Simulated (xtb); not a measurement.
# CH8GeSSi2 (SMILES [SiH3][SiH]1C[S][GeH2]1): GFN1-xTB

Aim: the vertical ionisation energy of CH8GeSSi2 at GFN1-xTB, from 2 runs. 

Program for the calculation: xtb 6.7.1.

19 further runs of the same task are left out: 19 set aside as unsound or not needed.

## Step 1: The molecule

CH8GeSSi2 has 13 atoms, charge 0, and is taken as a singlet. SMILES: `[SiH3][SiH]1C[S][GeH2]1`. The shape comes from GFN2-xTB, which is rough for such elements, and wasn't checked as a minimum.

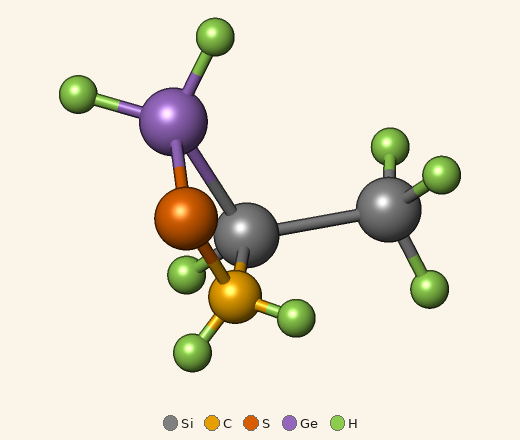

Viewed from a chosen angle; silicon grey, carbon amber, sulfur orange, germanium purple, hydrogen green.

## Step 2: Energy and gradient at GFN1-xTB

input.inp reads:

```
$chrg 0
$spin 0
$end
```

mol.xyz reads:

```xyz
13

Si    -2.22198000    -0.04423000     0.50358000
Si     0.07846000    -0.30009000     0.70336000
C      0.89673000    -1.28546000    -0.73300000
S      1.95744000    -0.06044000    -1.62503000
Ge     1.45488000     1.49155000    -0.08476000
H     -2.69524000     0.95395000     1.46440000
H     -2.61902000     0.39362000    -0.83602000
H     -2.91386000    -1.30185000     0.79127000
H      0.62333000    -0.81360000     1.97389000
H      1.54104000    -2.09797000    -0.40275000
H      0.19564000    -1.69572000    -1.45785000
H      2.75783000     2.02388000     0.51752000
H      0.94476000     2.73637000    -0.81461000
```

Command:

```console
xtb mol.xyz --gfn 1 --input input.inp --grad > run.log
```

The program printed:

```text
* xtb version 6.7.1
[...]
          :  # basis functions                  60          :
[...]
          :  # electrons                        30          :
[...]
          :  Hamiltonian                  GFN1-xTB          :
[...]
          :  net charge                          0          :
          :  unpaired electrons                  0          :
[...]
   *** convergence criteria satisfied after 12 iterations ***
[...]
         ::                     SUMMARY                     ::
         :::::::::::::::::::::::::::::::::::::::::::::::::::::
         :: total energy             -15.498027083101 Eh    ::
         :: gradient norm              0.027151730884 Eh/a0 ::
         :: HOMO-LUMO gap              3.177650696671 eV    ::
         ::.................................................::
         :: SCC energy               -15.608446783808 Eh    ::
         :: -> electrostatic           0.020616280582 Eh    ::
         :: repulsion energy           0.116707145514 Eh    ::
         :: dispersion energy         -0.006287444808 Eh    ::
         :: halogen bond corr.         0.000000000000 Eh    ::
         :: add. restraining           0.000000000000 Eh    ::
         :: total charge              -0.000000000000 e     ::
         :::::::::::::::::::::::::::::::::::::::::::::::::::::
[...]
        15        2.0000           -0.4053479             -11.0301 (HOMO)
        16                         -0.2885714              -7.8524 (LUMO)
[...]
     #   Z sym  total        # sym  WBO       # sym  WBO       # sym  WBO
 ---------------------------------------------------------------------------
     1  14 Si   3.926 --     2 Si   0.997     6 H    0.910     8 H    0.909
                             7 H    0.907
     2  14 Si   4.201 --     3 C    1.016     1 Si   0.997     9 H    0.870
                             5 Ge   0.863     4 S    0.145
     3   6 C    3.931 --     2 Si   1.016    11 H    0.954    10 H    0.951
                             4 S    0.908
     4  16 S    2.367 --     5 Ge   1.244     3 C    0.908     2 Si   0.145
     5  32 Ge   4.083 --     4 S    1.244    13 H    0.906    12 H    0.899
                             2 Si   0.863
     6   1 H    0.989 --     1 Si   0.910
     7   1 H    0.991 --     1 Si   0.907
     8   1 H    0.988 --     1 Si   0.909
     9   1 H    0.995 --     2 Si   0.870
[...]
          | TOTAL ENERGY              -15.498027083101 Eh   |
          | GRADIENT NORM               0.027151730884 Eh/α |
          | HOMO-LUMO GAP               3.177650696671 eV   |
           -------------------------------------------------
[...]
```

Standard error:

```text
normal termination of xtb
```

Wall time 0.042 s (1 thread of Intel Xeon Platinum 8375C at 2.90GHz (Ice Lake), shared host).

## Step 3: The doublet cation, same level

.CHRG reads:

```
1
```

.UHF reads:

```
1
```

geom.xyz reads:

```xyz
13
start
Si    -2.22198    -0.04423     0.50358
Si     0.07846    -0.30009     0.70336
C      0.89673    -1.28546    -0.73300
S      1.95744    -0.06044    -1.62503
Ge     1.45488     1.49155    -0.08476
H     -2.69524     0.95395     1.46440
H     -2.61902     0.39362    -0.83602
H     -2.91386    -1.30185     0.79127
H      0.62333    -0.81360     1.97389
H      1.54104    -2.09797    -0.40275
H      0.19564    -1.69572    -1.45785
H      2.75783     2.02388     0.51752
H      0.94476     2.73637    -0.81461
```

Command:

```console
xtb geom.xyz --grad --gfn 1 > geom.out 2> xtb.err
```

The program printed:

```text
* xtb version 6.7.1
[...]
          :  # basis functions                  60          :
[...]
          :  # electrons                        29          :
[...]
          :  Hamiltonian                  GFN1-xTB          :
[...]
          :  net charge                          1          :
          :  unpaired electrons                  1          :
[...]
   *** convergence criteria satisfied after 13 iterations ***
[...]
         ::                     SUMMARY                     ::
         :::::::::::::::::::::::::::::::::::::::::::::::::::::
         :: total energy             -15.014817352890 Eh    ::
         :: gradient norm              0.052038479029 Eh/a0 ::
         :: HOMO-LUMO gap              2.919772740502 eV    ::
         ::.................................................::
         :: SCC energy               -15.125237053597 Eh    ::
         :: -> electrostatic           0.098748330682 Eh    ::
         :: repulsion energy           0.116707145514 Eh    ::
         :: dispersion energy         -0.006287444808 Eh    ::
         :: halogen bond corr.         0.000000000000 Eh    ::
         :: add. restraining           0.000000000000 Eh    ::
         :: total charge               1.000000000000 e     ::
         :::::::::::::::::::::::::::::::::::::::::::::::::::::
[...]
        15        1.0000           -0.5618413             -15.2885 (HOMO)
        16                         -0.4545416             -12.3687 (LUMO)
[...]
     #   Z sym  total        # sym  WBO       # sym  WBO       # sym  WBO
 ---------------------------------------------------------------------------
     1  14 Si   3.727 --     6 H    0.877     7 H    0.876     8 H    0.874
                             2 Si   0.838
     2  14 Si   3.903 --     3 C    1.011     9 H    0.851     1 Si   0.838
                             5 Ge   0.668     4 S    0.195
     3   6 C    3.921 --     2 Si   1.011    11 H    0.941    10 H    0.933
                             4 S    0.893
     4  16 S    2.407 --     5 Ge   1.177     3 C    0.893     2 Si   0.195
     5  32 Ge   3.851 --     4 S    1.177    13 H    0.878    12 H    0.862
                             2 Si   0.668
     6   1 H    0.986 --     1 Si   0.877
     7   1 H    0.991 --     1 Si   0.876
     8   1 H    0.986 --     1 Si   0.874
     9   1 H    0.995 --     2 Si   0.851
[...]
          | TOTAL ENERGY              -15.014817352890 Eh   |
          | GRADIENT NORM               0.052038479029 Eh/α |
          | HOMO-LUMO GAP               2.919772740502 eV   |
           -------------------------------------------------
[...]
```

Standard error:

```text
normal termination of xtb
```

It took 0.046 s on 1 thread of Intel Xeon Platinum 8375C at 2.90GHz (Ice Lake), shared host.

## Step 4: Summary of results

At GFN1-xTB:

| quantity | value |
| --- | --- |
| singlet CH8GeSSi2: total energy | -15.49803 Eh |
| singlet CH8GeSSi2: dipole moment | 3.22 D |
| singlet CH8GeSSi2: HOMO energy | -11.03 eV |
| singlet CH8GeSSi2: LUMO energy | -7.85 eV |
| singlet CH8GeSSi2: HOMO–LUMO gap | 3.18 eV |
| singlet CH8GeSSi2: dispersion energy | -16.51 kJ/mol |
| singlet CH8GeSSi2: largest force on an atom | 0.673 eV/Å |
| doublet cation: total energy | -15.01482 Eh |
| doublet cation: HOMO energy (partly filled) | -15.29 eV |
| doublet cation: LUMO energy | -12.37 eV |
| doublet cation: dispersion energy | -16.51 kJ/mol |
| doublet cation: largest force on an atom | 1.972 eV/Å |
| vertical ionisation energy (to the doublet cation) | 13.149 eV |

What this shows: Removing an electron at fixed nuclei costs 13.15 eV (1269 kJ/mol). The largest force (singlet CH8GeSSi2) is 0.67 eV/Å: the shape isn't a stationary point for this species at this level. No empirical shift is applied, and without it xTB methods put this difference several eV too high. Mulliken charges (doublet cation) run from -0.09 on C3 to +0.38 on Si1.
